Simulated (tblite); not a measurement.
**C7H16N2Si: geometry relaxation (part 1 of 4)**

C7H16N2Si, computed with GFN2-xTB geometry optimisation, gas phase (tblite 0.8.0).

It belongs to a series of runs on one base structure; here: H on C replaced by N-pyrrolidinyl.

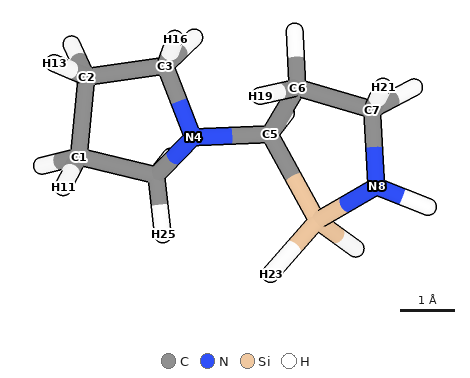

Figure 1. The input geometry (stick view, seen at a tilt; atoms are numbered from 1 in the order of the input). Bond lengths as drawn: C–C 1.49 to 1.53 Å, C–H 1.09 to 1.13 Å, C–N 1.43 to 1.44 Å, C–Si 1.88 Å, H–N 1.03 Å, H–Si 1.46 Å and N–Si 1.80 Å.

Input file
```
{"job": {"kind": "relax", "xc": "GFN2-xTB", "basis": "xTB"}, "charge": 0, "multiplicity": 1}
C     -2.882300    -0.431600     0.332800
C     -2.666900     1.036900    -0.045300
C     -1.195300     1.173200    -0.325800
N     -0.651500    -0.056600     0.161400
C      0.652700    -0.234600    -0.407400
C      1.475200     0.957700     0.014200
C      2.913100     0.579800     0.087800
N      3.081500    -0.634700     0.848100
Si     1.654000    -1.616000     0.372300
C     -1.612800    -1.053500    -0.216900
H     -2.853400    -0.519500     1.447500
H     -3.794700    -0.865000    -0.113500
H     -2.958100     1.716800     0.779200
H     -3.224400     1.238600    -0.979300
H     -0.955100     1.231700    -1.410500
H     -0.725000     2.019100     0.240500
H      0.615700    -0.337100    -1.513100
H      1.284600     1.743300    -0.741800
H      1.095600     1.270300     1.022400
H      3.436400     0.580300    -0.880400
H      3.421400     1.375100     0.717900
H      3.981100    -1.115100     0.679300
H      1.055500    -2.133500     1.597100
H      1.973500    -2.661400    -0.603000
H     -1.462100    -2.043100     0.249800
H     -1.679600    -1.198400    -1.300100
```

The first line tells a small driver script what to run in tblite; the rest is the geometry in Å.

Launched with:
```bash
OMP_NUM_THREADS=1 python <driver script> task.json out
```

What the program printed
```
step      E/eV     max force
  0    -836.05056    2.992
  1    -836.34952    1.203
  2    -836.45873    0.775
  3    -836.54129    0.576
  4    -836.58523    0.376
  5    -836.61157    0.323
  6    -836.63718    0.353
  7    -836.65982    0.330
  8    -836.68110    0.359
  9    -836.69950    0.357
 10    -836.71501    0.294
 11    -836.72795    0.193
 12    -836.73859    0.211
 13    -836.74700    0.183
 14    -836.75298    0.157
 15    -836.75727    0.114
 16    -836.76118    0.140
 17    -836.76471    0.131
 18    -836.76748    0.135
 19    -836.76990    0.112
 20    -836.77257    0.126
 21    -836.77577    0.181
 22    -836.77938    0.175
 23    -836.78309    0.145
 24    -836.78687    0.149
 25    -836.79086    0.147
 26    -836.79480    0.132
 27    -836.79821    0.127
 28    -836.80075    0.091
 29    -836.80259    0.090
 30    -836.80409    0.095
 31    -836.80540    0.103
 32    -836.80654    0.078
 33    -836.80756    0.065
 34    -836.80848    0.069
 35    -836.80928    0.076
 36    -836.80987    0.053
 37    -836.81032    0.041
 38    -836.81072    0.043
 39    -836.81114    0.065
 40    -836.81152    0.061
 41    -836.81182    0.038
 42    -836.81205    0.040
 43    -836.81227    0.040
 44    -836.81250    0.048
 45    -836.81272    0.036
 46    -836.81291    0.027
 47    -836.81305    0.033
 48    -836.81319    0.037
 49    -836.81335    0.037
 50    -836.81354    0.032
 51    -836.81374    0.030
 52    -836.81392    0.031
 53    -836.81412    0.030
 54    -836.81433    0.030
 55    -836.81457    0.033
 56    -836.81483    0.038
 57    -836.81509    0.038
 58    -836.81536    0.045
 59    -836.81563    0.038
 60    -836.81590    0.034
 61    -836.81618    0.038
 62    -836.81649    0.049
 63    -836.81679    0.051
 64    -836.81708    0.039
 65    -836.81737    0.039
 66    -836.81766    0.043
 67    -836.81791    0.032
 68    -836.81808    0.026
 69    -836.81819    0.024
 70    -836.81829    0.020
 71    -836.81837    0.019
 72    -836.81842    0.015
 73    -836.81845    0.010
```

Trajectory as extended XYZ (Å, eV, eV/Å), 31 of the 74 frames kept, from step=0 to step=73
```
26
Properties=species:S:1:pos:R:3:forces:R:3 step=0 energy=-836.05056
C    -2.8823   -0.4316    0.3328   -0.2450   0.0700   0.4680
C    -2.6669    1.0369   -0.0453   -1.3530   0.6750  -0.2430
C    -1.1953    1.1732   -0.3258    0.3990   0.7180   0.3500
N    -0.6515   -0.0566    0.1614    0.7010  -0.8450  -0.1160
C     0.6527   -0.2346   -0.4074    0.2900  -0.7130   0.3220
C     1.4752    0.9577    0.0142   -0.6810   0.8140  -0.3620
C     2.9131    0.5798    0.0878    2.0800   1.7730   1.2180
N     3.0815   -0.6347    0.8481   -1.0670  -1.9110  -1.0580
Si    1.6540   -1.6160    0.3723    1.0350  -0.4600   0.9170
C    -1.6128   -1.0535   -0.2169   -0.4620  -0.8380   0.6250
H    -2.8534   -0.5195    1.4475   -0.3180  -0.1470  -0.9030
H    -3.7947   -0.8650   -0.1135    0.3510   0.2200   0.4980
H    -2.9581    1.7168    0.7792   -0.1740  -0.2990  -0.6540
H    -3.2244    1.2386   -0.9793   -0.0350   0.2870   0.6220
H    -0.9551    1.2317   -1.4105   -0.3040   0.4850   0.1650
H    -0.7250    2.0191    0.2405   -0.5370  -0.4790  -0.7130
H     0.6157   -0.3371   -1.5131   -0.0800   0.1830   0.0430
H     1.2846    1.7433   -0.7418    0.4740   0.1380   0.6390
H     1.0956    1.2703    1.0224    0.5320  -0.1970  -0.8460
H     3.4364    0.5803   -0.8804   -0.3260  -0.1350  -0.0220
H     3.4214    1.3751    0.7179   -0.1030  -0.3250  -0.6980
H     3.9811   -1.1151    0.6793   -0.6580   0.6850   0.2580
H     1.0555   -2.1335    1.5971    0.0410  -0.0040  -0.0040
H     1.9735   -2.6614   -0.6030   -0.0280  -0.0930  -0.0500
H    -1.4621   -2.0431    0.2498    0.4280   0.3790  -0.1530
H    -1.6796   -1.1984   -1.3001    0.0390   0.0180  -0.3010
26
Properties=species:S:1:pos:R:3:forces:R:3 step=2 energy=-836.45873
C    -2.8880   -0.4256    0.3404    0.0110   0.1590  -0.2020
C    -2.6934    1.0491   -0.0499    0.1140  -0.1530  -0.0240
C    -1.1934    1.1801   -0.3182   -0.2260  -0.4350  -0.0140
N    -0.6389   -0.0786    0.1588    0.0130  -0.0800  -0.0270
C     0.6684   -0.2556   -0.3993    0.3010  -0.1370   0.0590
C     1.4721    0.9724    0.0062    0.4880  -0.2080  -0.1010
C     2.9536    0.6154    0.1163   -0.2720  -0.3300  -0.1590
N     3.0513   -0.6768    0.8107    0.0270   0.2980  -0.6170
Si    1.6817   -1.6348    0.3956   -0.1140  -0.6020  -0.0350
C    -1.6258   -1.0689   -0.2050   -0.0280   0.0410  -0.1210
H    -2.8649   -0.5245    1.4242   -0.2560  -0.0830  -0.0370
H    -3.7858   -0.8590   -0.0971   -0.0660   0.0290   0.2420
H    -2.9678    1.7116    0.7618   -0.3650   0.1380  -0.0990
H    -3.2311    1.2507   -0.9655   -0.3540   0.3330  -0.0040
H    -0.9657    1.2491   -1.4036   -0.2460   0.3530   0.1550
H    -0.7396    2.0099    0.2214   -0.1700   0.0580  -0.1570
H     0.6140   -0.3321   -1.5105    0.0650   0.0040   0.1320
H     1.2990    1.7542   -0.7257    0.2690   0.3940   0.1300
H     1.1112    1.2661    0.9977    0.1840   0.0430  -0.2000
H     3.4269    0.5770   -0.8789   -0.1130   0.0240   0.1620
H     3.4282    1.3755    0.7064    0.5780   0.4180   0.3040
H     3.9644   -1.0963    0.6887   -0.0480   0.1820   0.2530
H     1.0561   -2.1350    1.5997   -0.0300  -0.1230   0.2270
H     1.9722   -2.6652   -0.6042   -0.0270  -0.1770  -0.0270
H    -1.4466   -2.0378    0.2484    0.3090  -0.1170   0.0800
H    -1.6790   -1.1982   -1.3053   -0.0450  -0.0290   0.0800
26
Properties=species:S:1:pos:R:3:forces:R:3 step=5 energy=-836.61157
C    -2.8902   -0.4194    0.3313   -0.0500  -0.2040   0.0370
C    -2.7042    1.0476   -0.0558   -0.1290   0.0140  -0.0090
C    -1.2057    1.1578   -0.3152   -0.0290   0.2090  -0.0550
N    -0.6308   -0.0923    0.1544   -0.0230   0.1690  -0.0460
C     0.6937   -0.2726   -0.3928   -0.1380   0.1870  -0.0270
C     1.5008    0.9673   -0.0064   -0.1060   0.1250   0.0570
C     2.9655    0.6232    0.1204    0.1170   0.0510  -0.1180
N     3.0364   -0.6807    0.7467    0.0960  -0.1270   0.1010
Si    1.6822   -1.6848    0.4015   -0.1010   0.1930  -0.1020
C    -1.6265   -1.0769   -0.2066    0.1280  -0.0180   0.0340
H    -2.8937   -0.5326    1.4124   -0.0630   0.0310   0.0920
H    -3.7948   -0.8559   -0.0721   -0.1850  -0.0690  -0.0760
H    -3.0061    1.7201    0.7436   -0.1330  -0.0020  -0.0150
H    -3.2656    1.2864   -0.9573   -0.0820   0.0670   0.0250
H    -0.9948    1.2870   -1.3908   -0.1170   0.0170  -0.1120
H    -0.7641    2.0080    0.2002   -0.0580   0.0290   0.1100
H     0.6232   -0.3332   -1.4977    0.1510  -0.1300  -0.0320
H     1.3348    1.7900   -0.7047    0.1860  -0.0050   0.0140
H     1.1357    1.2685    0.9727    0.0420   0.0470   0.1440
H     3.4185    0.5813   -0.8718    0.1980   0.1650  -0.1940
H     3.4763    1.3946    0.7174    0.0740  -0.2710  -0.0620
H     3.9617   -1.0720    0.7194    0.1780   0.0300   0.2070
H     1.0537   -2.1503    1.6256    0.0500  -0.1200   0.1030
H     1.9699   -2.6930   -0.6113   -0.0220  -0.3060  -0.0500
H    -1.4129   -2.0426    0.2530    0.0540   0.0120  -0.0110
H    -1.6840   -1.2030   -1.3029   -0.0370  -0.0940  -0.0160
26
Properties=species:S:1:pos:R:3:forces:R:3 step=7 energy=-836.65982
C    -2.8950   -0.4323    0.3288   -0.1320   0.0360   0.0780
C    -2.7168    1.0458   -0.0585   -0.2170  -0.0060   0.0330
C    -1.2156    1.1627   -0.3193   -0.1640   0.2560  -0.0390
N    -0.6316   -0.0821    0.1483   -0.0960   0.0870  -0.0960
C     0.6938   -0.2629   -0.3929    0.0120   0.0900   0.0280
C     1.5086    0.9726   -0.0066    0.0180   0.1760   0.1030
C     2.9757    0.6254    0.1097    0.1860  -0.0820   0.0380
N     3.0407   -0.6862    0.7275   -0.0250  -0.2490  -0.0020
Si    1.6712   -1.6926    0.3932    0.2150   0.1130   0.0850
C    -1.6162   -1.0796   -0.2064   -0.1920   0.0200   0.0830
H    -2.9114   -0.5336    1.4166    0.0100   0.0130  -0.0900
H    -3.8146   -0.8610   -0.0682    0.0910  -0.0490  -0.0640
H    -3.0346    1.7243    0.7359    0.0000  -0.1470  -0.0040
H    -3.2884    1.3073   -0.9530    0.0380  -0.1180   0.0600
H    -1.0175    1.3050   -1.3948   -0.0550  -0.0230  -0.1170
H    -0.7791    2.0113    0.2016   -0.0310   0.0630   0.1100
H     0.6405   -0.3448   -1.4946    0.0770  -0.0320  -0.1040
H     1.3656    1.8063   -0.6958    0.0430  -0.0280  -0.0380
H     1.1493    1.2744    0.9758    0.0470   0.0250   0.1050
H     3.4317    0.5975   -0.8841    0.1380   0.1160  -0.1410
H     3.5048    1.3809    0.7187   -0.0640  -0.2940  -0.1350
H     3.9771   -1.0603    0.7506   -0.0290   0.0290   0.1540
H     1.0574   -2.1672    1.6451    0.1800   0.0070  -0.2210
H     1.9664   -2.7302   -0.6172   -0.1220  -0.0150   0.1810
H    -1.3936   -2.0446    0.2548    0.0420   0.0810  -0.0130
H    -1.6893   -1.2133   -1.3018    0.0310  -0.0720   0.0050
26
Properties=species:S:1:pos:R:3:forces:R:3 step=10 energy=-836.71501
C    -2.9131   -0.4405    0.3296    0.0360   0.1090  -0.0690
C    -2.7486    1.0415   -0.0582    0.0640   0.0180  -0.0050
C    -1.2462    1.1896   -0.3293   -0.0100  -0.1070  -0.0030
N    -0.6452   -0.0572    0.1282   -0.0020  -0.0080  -0.0500
C     0.6948   -0.2411   -0.3911    0.0410  -0.0710   0.0210
C     1.5264    0.9895    0.0029    0.1000  -0.1370  -0.0450
C     2.9988    0.6102    0.0929   -0.0740  -0.0790  -0.0540
N     3.0513   -0.7072    0.7024    0.0770   0.0860  -0.1630
Si    1.6755   -1.6924    0.3875    0.0100  -0.0340  -0.0330
C    -1.6236   -1.0758   -0.2018   -0.0190   0.0950  -0.0620
H    -2.9314   -0.5338    1.4155    0.0010  -0.0250  -0.0250
H    -3.8276   -0.8753   -0.0731    0.1160  -0.0560  -0.0490
H    -3.0704    1.7133    0.7334   -0.0240  -0.0630   0.1490
H    -3.3153    1.3145   -0.9463   -0.0840  -0.1750  -0.0820
H    -1.0528    1.3258   -1.4106   -0.0760   0.0940   0.0590
H    -0.8029    2.0244    0.2151   -0.1170   0.0360  -0.0720
H     0.6708   -0.3588   -1.4980    0.0100   0.1550   0.0870
H     1.4052    1.8235   -0.6902   -0.0590  -0.0110   0.0260
H     1.1727    1.2861    0.9931    0.1270   0.0170  -0.0550
H     3.4610    0.6276   -0.9093   -0.0670  -0.1050   0.0940
H     3.5365    1.3337    0.7105    0.0850   0.0140   0.0780
H     3.9935   -1.0475    0.8074   -0.0630  -0.0840   0.0940
H     1.0850   -2.1863    1.6403    0.1270   0.0280  -0.1520
H     1.9448   -2.7727   -0.5985   -0.1440   0.1560   0.2030
H    -1.3674   -2.0348    0.2575   -0.0340   0.1500   0.0690
H    -1.6931   -1.2337   -1.2966   -0.0220  -0.0020   0.0390
26
Properties=species:S:1:pos:R:3:forces:R:3 step=12 energy=-836.73859
C    -2.9198   -0.4358    0.3267    0.1010  -0.0820  -0.0400
C    -2.7624    1.0421   -0.0584    0.0540   0.0180  -0.0160
C    -1.2613    1.1974   -0.3338    0.0780  -0.0590   0.0010
N    -0.6509   -0.0475    0.1150    0.0800   0.0180   0.0560
C     0.6990   -0.2370   -0.3880   -0.0490   0.0150  -0.0090
C     1.5403    0.9900    0.0043   -0.0440  -0.0850  -0.0470
C     3.0091    0.6005    0.0845   -0.0070   0.0930  -0.0130
N     3.0594   -0.7167    0.6775    0.0910   0.0290  -0.0580
Si    1.6825   -1.6928    0.3850   -0.1400   0.1280  -0.0920
C    -1.6306   -1.0680   -0.2025    0.1840   0.0340  -0.0520
H    -2.9401   -0.5359    1.4104    0.0000  -0.0110   0.0310
H    -3.8224   -0.8860   -0.0792    0.0130  -0.0390  -0.0750
H    -3.0877    1.7014    0.7423   -0.0190  -0.0050   0.0770
H    -3.3328    1.3031   -0.9478   -0.0800  -0.1020  -0.0450
H    -1.0749    1.3427   -1.4141   -0.0560   0.0990   0.0350
H    -0.8233    2.0329    0.2153   -0.0890   0.0260  -0.0860
H     0.6853   -0.3527   -1.4942    0.0040   0.1330   0.0550
H     1.4186    1.8295   -0.6852   -0.0560  -0.0710   0.0390
H     1.1942    1.2921    0.9960    0.1120  -0.0090  -0.0530
H     3.4697    0.6332   -0.9152   -0.0410  -0.1320   0.0010
H     3.5555    1.3107    0.7102    0.0690   0.0630   0.0780
H     3.9943   -1.0472    0.8413    0.0100  -0.0990   0.0580
H     1.1084   -2.1925    1.6251   -0.0050  -0.0400   0.1280
H     1.9229   -2.7799   -0.5737   -0.0700  -0.0280  -0.0340
H    -1.3579   -2.0176    0.2641   -0.0790   0.0840   0.1060
H    -1.6962   -1.2433   -1.2923   -0.0610   0.0200  -0.0450
26
Properties=species:S:1:pos:R:3:forces:R:3 step=15 energy=-836.75727
C    -2.9169   -0.4400    0.3213    0.0070  -0.0450   0.0170
C    -2.7721    1.0411   -0.0593   -0.0340  -0.0740   0.0120
C    -1.2705    1.2024   -0.3377   -0.0500   0.0880  -0.0050
N    -0.6492   -0.0359    0.1091   -0.0070   0.0550   0.0110
C     0.6998   -0.2292   -0.3866    0.0250   0.0760  -0.0170
C     1.5510    0.9864    0.0032    0.0470   0.0830   0.0450
C     3.0214    0.5998    0.0781    0.0750  -0.0210   0.0210
N     3.0721   -0.7263    0.6495   -0.0610  -0.0700   0.0250
Si    1.6770   -1.6832    0.3789   -0.0160  -0.0530   0.0790
C    -1.6215   -1.0594   -0.2063   -0.0030  -0.0330   0.0370
H    -2.9475   -0.5396    1.4066    0.0250  -0.0340  -0.0270
H    -3.8144   -0.8986   -0.0919    0.0590  -0.0110  -0.0430
H    -3.1040    1.6892    0.7533    0.0260  -0.0320  -0.0860
H    -3.3548    1.2837   -0.9501    0.0170  -0.0230   0.0700
H    -1.0993    1.3674   -1.4155    0.0120   0.0120  -0.0350
H    -0.8489    2.0451    0.2078    0.0130   0.0720   0.0030
H     0.6974   -0.3338   -1.4890   -0.0360   0.0660  -0.0800
H     1.4243    1.8284   -0.6785   -0.0450  -0.0090  -0.0430
H     1.2237    1.2962    0.9951    0.0050  -0.0100   0.0650
H     3.4743    0.6259   -0.9226    0.0240  -0.0240  -0.0470
H     3.5778    1.2972    0.7154   -0.0230   0.0320  -0.0450
H     3.9944   -1.0561    0.8765   -0.0280  -0.0370  -0.0130
H     1.1281   -2.2014    1.6265   -0.0230   0.0200   0.1050
H     1.8960   -2.7910   -0.5586   -0.0530  -0.0190  -0.0990
H    -1.3560   -1.9966    0.2815    0.0030  -0.0430   0.0560
H    -1.7035   -1.2491   -1.2935    0.0420   0.0340  -0.0070
26
Properties=species:S:1:pos:R:3:forces:R:3 step=17 energy=-836.76471
C    -2.9131   -0.4466    0.3199   -0.0210   0.0330   0.0000
C    -2.7760    1.0348   -0.0588    0.0160  -0.0250  -0.0040
C    -1.2759    1.2100   -0.3397   -0.0330   0.0130  -0.0120
N    -0.6479   -0.0265    0.1090   -0.0210   0.0210  -0.0530
C     0.7007   -0.2197   -0.3879    0.0490  -0.0160   0.0090
C     1.5576    0.9899    0.0059    0.0600   0.0240   0.0230
C     3.0300    0.5983    0.0766   -0.0330  -0.0950  -0.0300
N     3.0742   -0.7334    0.6426   -0.0750   0.0040   0.0250
Si    1.6702   -1.6811    0.3810    0.0100  -0.1210   0.0340
C    -1.6148   -1.0578   -0.2058   -0.0460   0.0050   0.0410
H    -2.9472   -0.5440    1.4044    0.0130  -0.0630  -0.0070
H    -3.8062   -0.9049   -0.1020    0.0470  -0.0330  -0.0120
H    -3.1070    1.6823    0.7522   -0.0090  -0.0120  -0.0380
H    -3.3620    1.2723   -0.9466   -0.0060   0.0040   0.0180
H    -1.1070    1.3779   -1.4183    0.0120  -0.0130  -0.0090
H    -0.8578    2.0560    0.2043    0.0020   0.0470   0.0100
H     0.6984   -0.3189   -1.4928   -0.0300   0.0490  -0.0170
H     1.4206    1.8255   -0.6796    0.0120   0.0620  -0.0220
H     1.2357    1.2967    1.0001   -0.0100   0.0110   0.0580
H     3.4773    0.6187   -0.9286    0.0250   0.0130   0.0240
H     3.5842    1.2964    0.7149    0.0040  -0.0100  -0.0700
H     3.9920   -1.0650    0.8876   -0.0580  -0.0160  -0.0340
H     1.1329   -2.2029    1.6378   -0.0050   0.0590   0.0190
H     1.8807   -2.7958   -0.5623   -0.0730   0.0770  -0.0140
H    -1.3572   -1.9915    0.2941    0.0670  -0.0320  -0.0190
H    -1.7032   -1.2477   -1.2948    0.1030   0.0120   0.0800
26
Properties=species:S:1:pos:R:3:forces:R:3 step=19 energy=-836.76990
C    -2.9115   -0.4501    0.3193    0.0060   0.0110  -0.0040
C    -2.7785    1.0294   -0.0590    0.0210   0.0430  -0.0180
C    -1.2810    1.2167   -0.3419    0.0410  -0.0400  -0.0090
N    -0.6475   -0.0187    0.1061    0.0230  -0.0080   0.0020
C     0.7037   -0.2137   -0.3882   -0.0170  -0.0310   0.0150
C     1.5645    0.9942    0.0090   -0.0410  -0.0380  -0.0170
C     3.0348    0.5928    0.0741   -0.0690  -0.0240  -0.0270
N     3.0713   -0.7394    0.6397   -0.0500   0.0360   0.0270
Si    1.6653   -1.6859    0.3845   -0.0340   0.0190  -0.0350
C    -1.6118   -1.0567   -0.2023    0.0420   0.0280   0.0220
H    -2.9464   -0.5515    1.4024   -0.0140  -0.0530   0.0220
H    -3.7977   -0.9119   -0.1102   -0.0010  -0.0440   0.0000
H    -3.1101    1.6768    0.7490   -0.0360   0.0210   0.0320
H    -3.3678    1.2645   -0.9431   -0.0280   0.0150  -0.0430
H    -1.1119    1.3847   -1.4210    0.0010  -0.0100   0.0050
H    -0.8645    2.0665    0.2020   -0.0280  -0.0150  -0.0160
H     0.6974   -0.3050   -1.4962    0.0080   0.0180   0.0540
H     1.4193    1.8270   -0.6809    0.0640   0.0440   0.0520
H     1.2442    1.2976    1.0068    0.0140   0.0110  -0.0150
H     3.4813    0.6141   -0.9318    0.0120  -0.0060   0.0320
H     3.5891    1.2943    0.7094    0.0280  -0.0580  -0.0560
H     3.9858   -1.0724    0.8932   -0.0380  -0.0190  -0.0330
H     1.1356   -2.2002    1.6479   -0.0090   0.0520   0.0000
H     1.8648   -2.7950   -0.5665   -0.0690   0.0570  -0.0030
H    -1.3535   -1.9894    0.3017    0.0820   0.0150  -0.0490
H    -1.6961   -1.2462   -1.2908    0.0900  -0.0230   0.0620
```

Cost: the GFN2-xTB geometry optimisation behind this (26 atoms in its input) took 0.64 s of wall time on one thread of Intel Xeon 6975P-C, with a peak memory of 0.18 GiB. The host was shared, so the time is rough.
